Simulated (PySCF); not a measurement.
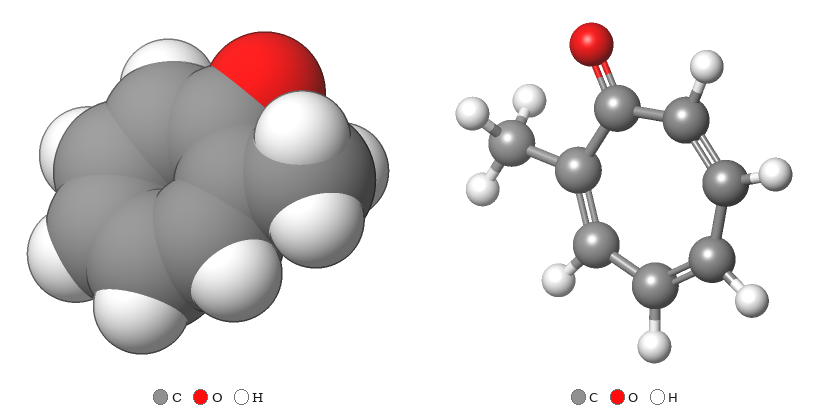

Simulated data, not a measurement (program: PySCF).

The same structure drawn twice, from different directions.

Identify the structure.

The molecule is C8H8O. Its SMILES string is `Cc1cccccc1=O`. Independent rings (smallest set): 1 of 7 members, 1 of them aromatic. Coordination: 1 C tetrahedral; 7 C trigonal planar.

The PBE0-D3(BJ)/def2-SVP geometry optimisation behind this (17 atoms in its input) needed 62 s of wall time on one thread (processor not recorded).
